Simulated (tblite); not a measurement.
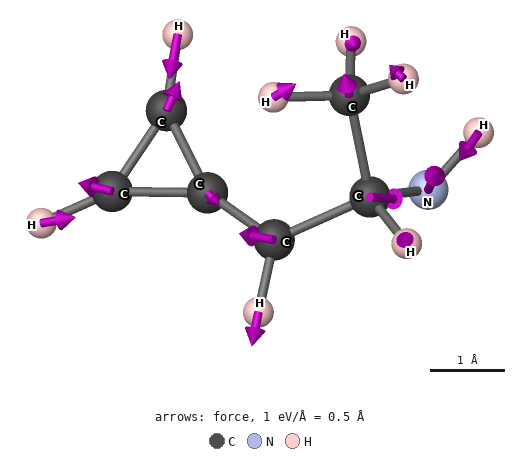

Starting geometry of C6H8N (multiplicity 2) with the computed forces as purple arrows. Style: ball-and-stick. Shown at a tilt.

Theory: GFN2-xTB geometry optimisation, gas phase in tblite 0.8.0. 

Q: Is this structure relaxed? If not, where do the atoms go?

A: It isn't relaxed: the largest force vector, on the N atom, is 1.91 eV/Å. The final displacements have little in common with the starting forces (cosine between the two patterns 0.25). An H atom moves most after the best rigid fit: 0.94 Å. By element the largest moves are H 0.94 Å, N 0.43 Å, C 0.24 Å. Some distances before and after: C–N 1.470 → 1.409 Å, C–C 1.481 → 1.523 Å, C–H 1.095 → 1.063 Å, H–N 1.051 → 1.019 Å. Among the angles between lasting bonds that change: N–C–C 106.5° → 95.0°, C–C–N 110.2° → 118.2°, C–C–C 107.0° → 114.3°. Among other motions, torsion angles change about C–N by about 70°, C–C by about 30°. The energy falls by 0.585 eV in 84 geometry steps. Cost: 0.45 s on 1 thread of Arm Neoverse V1, on a shared host.
